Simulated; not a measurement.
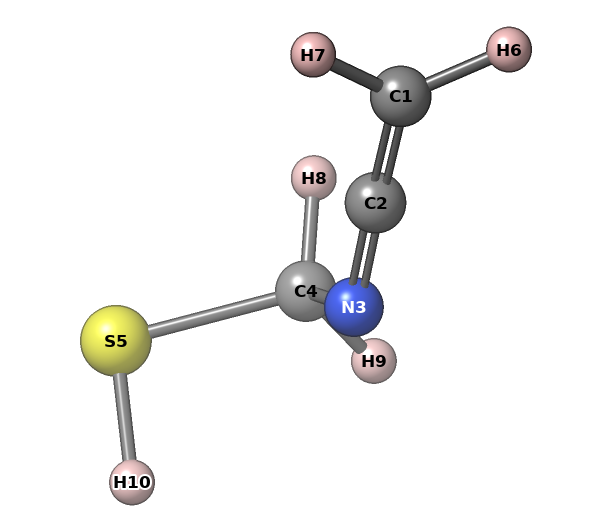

C4 lies behind N3. The molecule seen a little off the N3–C4 bond, N3 in front. Distant atoms are faded towards the background colour. The geometry was computed by an optimisation with PBE0-D4/def2-TZVP. No frequency run is at hand to confirm it as a minimum.

**What is the torsion angle C2–N3–C4–S5? The sign is positive where the front bond must turn clockwise to cover the back bond.**

−106°, anticlinal.

The PBE0-D4/def2-TZVP relaxation behind this (10 atoms in its input) took 37 s (wall time) on 4 threads of Arm Neoverse V1. The host was shared, so the time is rough. The program was a development build.
